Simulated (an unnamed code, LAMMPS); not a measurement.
water on LiCl(100) at 360 K: Lowdin charge (valence less population).

Computed with the unnamed code: Kohn-Sham DFT, PBE+D3(BJ), PAW (set soft_2), plane waves. Settings: cutoff 420 eV, 1×1×1 k-mesh, fixed occupations, threads 8, repeats 1×1×1. One k-point samples the zone, so gaps and level spacings can miss the band edges. The program's warnings: xc potential rough in thin density.

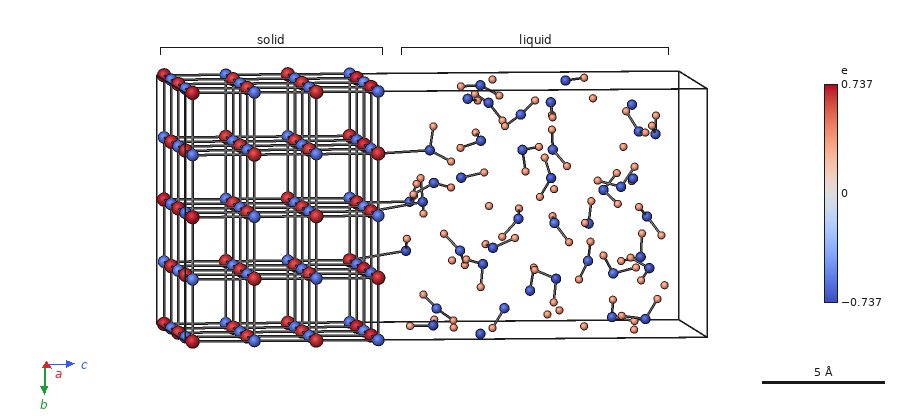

Atoms coloured by Lowdin charge (valence less population). Bonds to atoms that aren't drawn are left out. Some periodic images of atoms are drawn too.

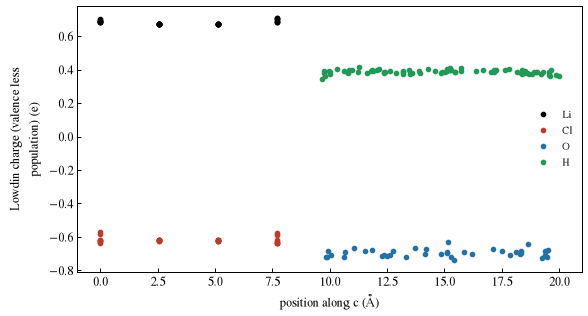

Lowdin charge (valence less population) along the cell.

**Question.** Describe the result.

Electrons move towards the most electronegative element, O, which turns negative. Of the Lowdin charge (valence less population) by atom, the largest in size is -0.737 e, on O107; means by element: Li 0.684, Cl -0.619, O -0.695, H 0.388.

Wall times in the study that this comes from, which may hold more runs than are used here (Li4H10Cl4O5, 184 atoms), on shared hosts:

| program | run | level | k-mesh | cutoff | hardware | runs | wall time |
| --- | --- | --- | --- | --- | --- | --- | --- |
| unnamed code | SCF and DOS | PBE+D3(BJ) | 1×1×1 | 420 eV | 8 threads of AMD EPYC 7R43 (Zen 3) | 1 | 22 s |
| unnamed code | SCF | PBE+D3(BJ) | 1×1×1 | 750 eV | 8 threads of AMD EPYC 7R43 (Zen 3) | 1 | 23 s |
| unnamed code | SCF | PBE+D3(BJ), medium-accuracy support functions | 1×1×1 | 464 eV | 8 threads of AMD EPYC 7R43 (Zen 3) | 7 | 1.9 to 7 min each |
| unnamed code | SCF | PBE+D3(BJ), low-accuracy support functions | 1×1×1 | 420 eV | 8 threads of AMD EPYC 7R43 (Zen 3) | 1 | 1.9 min |
| unnamed code | SCF | PBE+D3(BJ), high-accuracy support functions | 1×1×1 | 631 eV | 8 threads of AMD EPYC 7R43 (Zen 3) | 1 | 9.4 min |

[Hosts, paths, dates, database ids (printed as entryN), source tags and the programs' standing remarks are cut or masked in the printed files.]
